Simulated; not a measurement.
# Ge wire along [111], 24 atoms a period, H-terminated: bands under strain, part 2 of 4

What gap, if any, does the Ge wire along [111], 24 atoms a period, H-terminated have, and how does it change under strain?

DFT PBE, plane waves, PAW; relaxation of a wire's period (the session's first sound run).

So far: Starting point; Relaxation of atoms and period.

## 2. Relaxation of atoms and period (continued)

The steps of the relaxation:

| step | energy less that of the first step (eV) | largest force component (eV/Å) | pressure (GPa) | volume (Å³) |
| --- | --- | --- | --- | --- |
| 1 | 0.0000 | 0.4674 | -0.45 | 2590.09 |
| 2 | -0.3515 | 0.3396 | -0.11 | 2584.57 |
| 3 | -0.4399 | 0.1303 | -0.03 | 2579.68 |
| 4 | -0.4984 | 0.0684 | -0.02 | 2578.36 |
| 5 | -0.5128 | 0.1366 | 0.01 | 2579.83 |
| 6 | -0.5365 | 0.0513 | 0.00 | 2580.86 |
| 7 | -0.5404 | 0.0096 | 0.00 | 2580.73 |
| 8 | -0.5415 | 0.0121 | 0.00 | 2580.73 |
| 9 | -0.5424 | 0.0155 | 0.00 | 2580.89 |
| 10* | -0.5411 | 0.0155 | 0.00 | 2580.89 |

Relaxation steps marked * repeat the geometry before them on a plane-wave basis chosen anew for their cell, so energy and pressure can jump there.

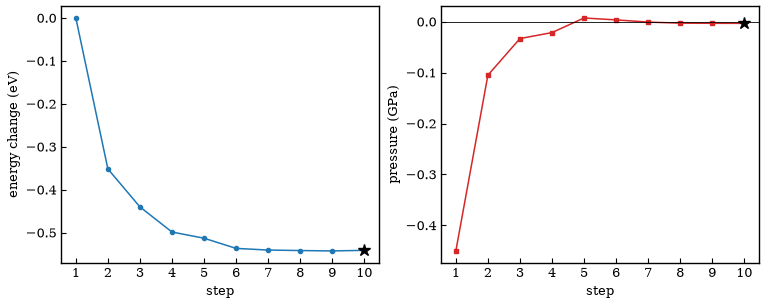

Energy and pressure along the relaxation. Stars mark steps on a basis chosen anew.

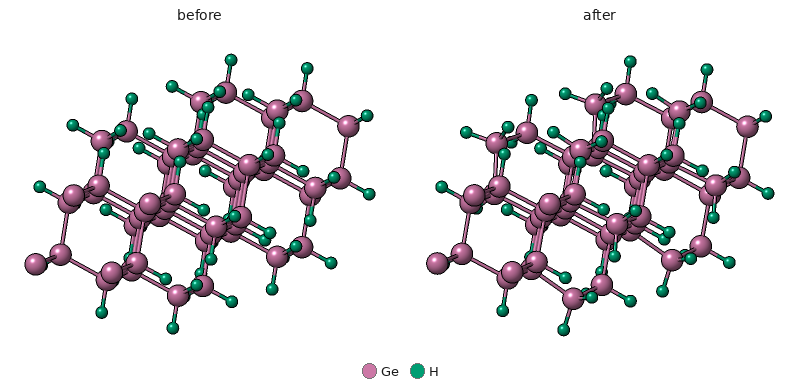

Before and after, at one scale.

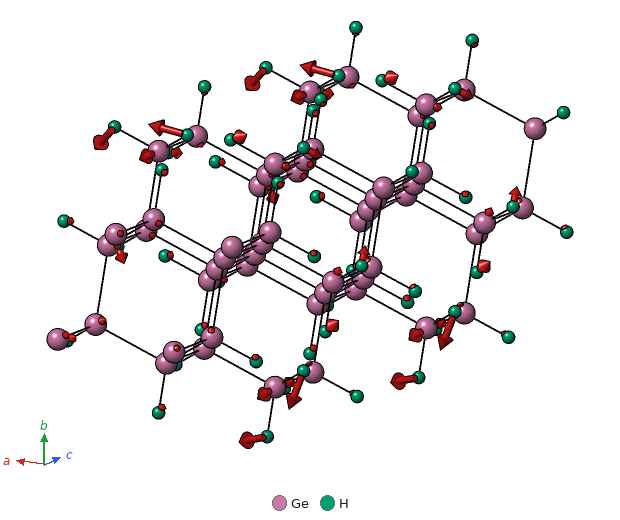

Displacements in the relaxation, exaggerated, measured against the changing cell; the longest in the cell stands for 0.71 Å. 1×1×2 cells are drawn. Some periodic images of atoms are drawn too.

| cell as run | before | after | change |
| --- | --- | --- | --- |
| c (Å) | 9.977 | 9.941 | -0.4 % |

The atoms that moved most (Å, along periodic axes as changes of fractional coordinates times the final cell, across vacuum about the mean position):

| atom | dx | dy | dz | length |
| --- | --- | --- | --- | --- |
| H25 | 0.624 | -0.193 | 0.268 | 0.706 |
| H28 | 0.479 | -0.443 | 0.268 | 0.705 |
| H23 | 0.210 | -0.595 | -0.069 | 0.634 |
| H27 | 0.619 | 0.115 | -0.069 | 0.633 |
| Ge32 | 0.285 | -0.192 | 0.087 | 0.354 |
| Ge35 | 0.308 | -0.151 | 0.086 | 0.354 |
| H26 | -0.286 | 0.114 | -0.078 | 0.318 |
| H22 | -0.241 | 0.190 | -0.078 | 0.317 |

This step gave:

- cell length along the wire: 9.941 Å

The cell's length comes to 9.941 Å with spin left out.

## 3. Bands of the perfect wire

This step: DFT PBE, plane waves, PAW; bands of a perfect wire.

At the relaxed period the bands are computed along the axis; those that cross an energy going forward count the channels that a perfect wire would open there.

The input, input.yaml:

```yaml
crystal:
  lattice:
    - [15.457, 0.0, 0.0]
    - [0.0, 16.796, 0.0]
    - [0.0, 0.0, 9.9411796786]
  atoms:
    - { symbol: Ge, position: [0.303236838, 0.639546401, 0.99999444] }
    - { symbol: Ge, position: [0.43186495, 0.431947546, 0.996953748] }
    - { symbol: Ge, position: [0.562921318, 0.640833807, 0.996953651] }
    - { symbol: Ge, position: [0.301482603, 0.640474495, 0.246071997] }
    - { symbol: Ge, position: [0.433067727, 0.433834563, 0.245989582] }
    - { symbol: Ge, position: [0.561741897, 0.638930669, 0.24599062] }
    - { symbol: Ge, position: [0.691098135, 0.433466043, 0.246003197] }
    - { symbol: H, position: [0.561889755, 0.277869544, 0.28057562] }
    - { symbol: H, position: [0.772922129, 0.614245137, 0.280560818] }
    - { symbol: H, position: [0.219114306, 0.598392595, 0.298815806] }
    - { symbol: H, position: [0.29987891, 0.72715846, 0.298820757] }
    - { symbol: H, position: [0.350781632, 0.390056956, 0.297481612] }
    - { symbol: H, position: [0.561802453, 0.726400576, 0.297481582] }
    - { symbol: H, position: [0.773006473, 0.389941839, 0.298957972] }
    - { symbol: Ge, position: [0.430713416, 0.57181662, 0.330890368] }
    - { symbol: Ge, position: [0.562173058, 0.365209893, 0.332375606] }
    - { symbol: Ge, position: [0.6908762, 0.570345814, 0.33237655] }
    - { symbol: Ge, position: [0.430455244, 0.571950025, 0.580430953] }
    - { symbol: Ge, position: [0.565025266, 0.364612133, 0.5801271] }
    - { symbol: Ge, position: [0.692863392, 0.56838088, 0.580129987] }
    - { symbol: H, position: [0.219487165, 0.558575229, 0.623505818] }
    - { symbol: H, position: [0.286754722, 0.423758185, 0.606693142] }
    - { symbol: H, position: [0.365297173, 0.298369707, 0.607593337] }
    - { symbol: H, position: [0.337524709, 0.746755256, 0.623553352] }
    - { symbol: H, position: [0.474483275, 0.190909712, 0.64152615] }
    - { symbol: H, position: [0.49802013, 0.760585389, 0.606677241] }
    - { symbol: H, position: [0.65525895, 0.760661812, 0.607617002] }
    - { symbol: H, position: [0.811002817, 0.727445887, 0.641458108] }
    - { symbol: H, position: [0.653803137, 0.329730632, 0.624300598] }
    - { symbol: H, position: [0.770079629, 0.515071415, 0.624316571] }
    - { symbol: Ge, position: [0.298520032, 0.507998619, 0.666972156] }
    - { symbol: Ge, position: [0.452568392, 0.278571781, 0.675376026] }
    - { symbol: Ge, position: [0.424650598, 0.709070921, 0.666975611] }
    - { symbol: Ge, position: [0.560740284, 0.502732606, 0.665026024] }
    - { symbol: Ge, position: [0.717576362, 0.701036131, 0.675359258] }
    - { symbol: Ge, position: [0.302799924, 0.502554696, 0.913755921] }
    - { symbol: Ge, position: [0.437001261, 0.29286887, 0.919202108] }
    - { symbol: Ge, position: [0.431939372, 0.708386153, 0.913755263] }
    - { symbol: Ge, position: [0.562006067, 0.502059502, 0.914412298] }
    - { symbol: Ge, position: [0.696372054, 0.706279592, 0.919194021] }
    - { symbol: H, position: [0.221601224, 0.68293832, 0.945267238] }
    - { symbol: H, position: [0.69331738, 0.346550813, 0.946251818] }
    - { symbol: H, position: [0.774002557, 0.475173804, 0.946260678] }
    - { symbol: H, position: [0.220708914, 0.459049396, 0.966476013] }
    - { symbol: H, position: [0.354784586, 0.248442508, 0.967033588] }
    - { symbol: H, position: [0.431828654, 0.795564519, 0.966464191] }
    - { symbol: H, position: [0.515297914, 0.252194845, 0.987580335] }
    - { symbol: H, position: [0.697083678, 0.794013718, 0.967049151] }
    - { symbol: H, position: [0.773796743, 0.66420086, 0.987553104] }
    - { symbol: Ge, position: [0.691571457, 0.433219892, 0.999145247] }
kpoints:
  mp_grid: { grid: [1, 1, 9] }
  band_path: { path: ["Γ", Z], npoints: 90 }
scf:
  occupations: { method: fermi_dirac, width: 0.05 }
hamiltonian:
  xc: pbe
output:
  dos: { e_range: [-5, 4] }
  write_potential: true
  write_density: true
  volumetric_format: npy
```

On the command line:

```bash
$ dft run input.yaml --threads 4 --pin off --max-ram 16384MiB --backend cpu --events-out ev --progress --plain --runs-dir out
```

Numbers of over 12 decimals in the logs are rounded to 6 here.

Log:

```text
[...]
Crystal: 50 atoms, lattice volume = 2580.887 Å³
Basis set: ecut = 420 eV, 50487 PW (Γ)
Bands: 231, of which v1, the nominal top of the filled ones, is band 181 counted from 1 (180 counted from 0)
Symmetry: 1 space group operations
[...]
k-points: 5 of 9 (time reversal used)
[...]
SCF iter   1: F=—  HF=-103486.684066 eV  |F-HF|=—  |Δ(HF+E_count)|=         —  Δρ=1.09e-3  dr2=4.46e-2  ethr=1.77e-3  ⟨swp⟩=7.0  Hψ=4847  notcnv=0  defer=3
[...]
SCF iter   9: F=-103486.696174 eV  HF=-103486.696174 eV  |F-HF|=2.34e-8  |Δ(HF+E_count)|=   1.73e-7  Δρ=6.67e-7  dr2=1.60e-8  ethr=2.76e-11  ⟨swp⟩=12.8  Hψ=4653  notcnv=0
SCF 1 converged in 9 iterations: F = -103486.696174 eV  dr2 = 1.60e-8
[...]
NSCF: frozen V_eff on 91 k-points
WARN: pass on a band path, mesh or list of k-points: the 91 k-points are solved 12 at a time at the most, because the 14.40 GiB of host memory that the pass is priced against does not hold them all with the solver's workspace as planned. The pass can take longer, above all where fewer k-points are solved at a time than the run has threads. As a rule a larger memory budget leaves room for more at once. The budget is what a run with no `--max-ram-frac` typed is planned for, 0.8 of the host's memory or its container's limit. More memory there lifts it, and so does a share over 0.88 that is typed (of such a share the budget is ten elevenths): [rest of the remark cut]
WARN: The output density's exchange-correlation potential varies sharply where the density is thin. Do not read a vacuum level from v_tot or v_xc, or from such a field of the output density. On a cell that repeats whose density bears no net charge and no dipole along the vacuum's axis use v_es (v_loc + v_h of the components); under efield.dipole_correction with no amplitude use v_es + v_field, which holds any externa [...]
SCF converged after 9 iterations
Free energy (F): -103486.696174 eV
[...]
Internal energy: -103486.696174 eV  (E = F + TS)
E sigma→0 (E₀):  -103486.696174 eV
Fermi energy:    -1.133643 eV
[...]
--- Band table (eV; the first three rows and the last of 5) ---
  k-point 0: bands = [... 177 lower, -3.1467, -3.0767, -3.0287, -2.3557, 0.2382, 0.4684, 0.5253, 0.5770, ... 46 higher]
  k-point 1: bands = [... 177 lower, -3.1503, -3.0419, -3.0236, -2.4255, 0.2428, 0.4232, 0.5445, 0.5510, ... 46 higher]
  k-point 2: bands = [... 177 lower, -3.1580, -3.0189, -2.9973, -2.6234, 0.2516, 0.3584, 0.4525, 0.5279, ... 46 higher]
  k-point 4: bands = [... 177 lower, -3.1436, -3.1234, -3.0446, -3.0019, 0.1235, 0.2968, 0.3940, 0.5252, ... 46 higher]
```

It took 40 min on 4 threads of Arm Neoverse V1, shared host; peak memory 12 GiB.

Numbers from this step:

| Item | Value |
| --- | --- |
| band gap | 2.468 eV |

The electronic bands at the labelled points (eV, zero at the Fermi level; v1 is the highest filled band, c1 the lowest empty one):

| point | v4 | v3 | v2 | v1 | c1 | c2 | c3 | c4 |
| --- | --- | --- | --- | --- | --- | --- | --- | --- |
| Γ | -2.01 | -1.94 | -1.90 | -1.22 | 1.37 | 1.60 | 1.66 | 1.71 |
| Z | -2.00 | -1.98 | -1.92 | -1.88 | 1.25 | 1.42 | 1.53 | 1.68 |

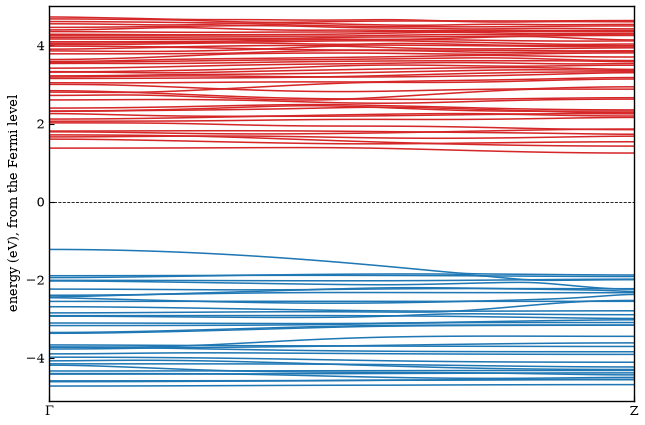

Electronic bands along the path; lines of filled and empty bands in two colours.

The gap is 2.47 eV, with spin left out.

The path shows an indirect gap of 2.47 eV (valence top at Γ, conduction bottom at Z). The least direct gap is 2.59 eV.

(Continued in part 3 of 4.)

[Logs are printed without paths, hosts, clocks, repeated set-up lines and the standing remarks that a program may print on its own settings, such as how far it seeks lower states.]

[Hosts, paths, dates, database ids (printed as entryN), source tags and the programs' standing remarks are cut or masked in the printed files.]
